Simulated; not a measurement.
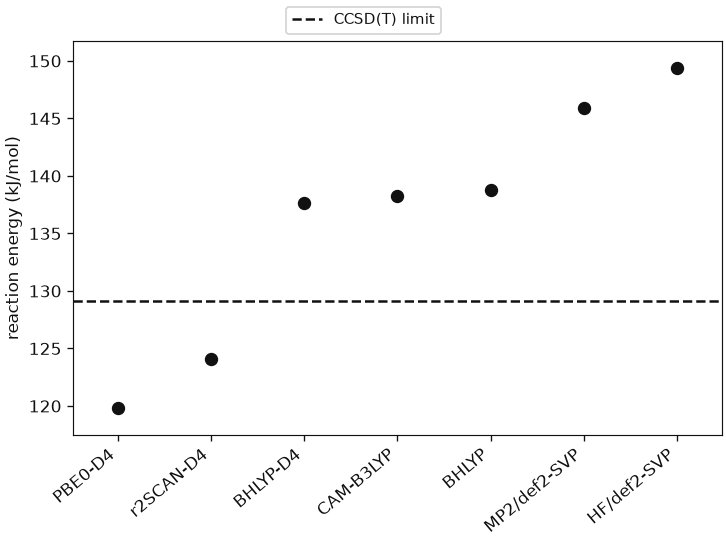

Electronic reaction energy of B₂H₃OF (BOBF) + AlSiH₃S ([AlH]1[SiH2][S]1) → AlBSiH₄S ([BH2][Al]1[SiH2][S]1) + BH₂OF (OBF) (SMILES in brackets) at several levels (functionals in def2-TZVPP unless a basis is named), isolated molecules at PBE0-D4 triple-zeta geometries, minima by their frequencies, no zero-point or thermal terms. The line is frozen-core CCSD(T) at the basis limit (MP2 extrapolated from triple and quadruple zeta, plus CCSD(T) less MP2 in a smaller set). No dispersion term is added to CAM-B3LYP and BHLYP. The distance of MP2/def2-SVP and HF/def2-SVP to the limit includes basis error.

**What range do the values span, the line included?**

From 119.9 kJ/mol (PBE0-D4) to 149.4 kJ/mol (HF/def2-SVP).

**Which level comes closest to the line (CCSD(T) limit), and which misses most?**

Closest r2SCAN-D4 (124.1 kJ/mol), against 129.1 kJ/mol; farthest HF/def2-SVP (149.4 kJ/mol).

Caveats: one conformer of each flexible molecule.
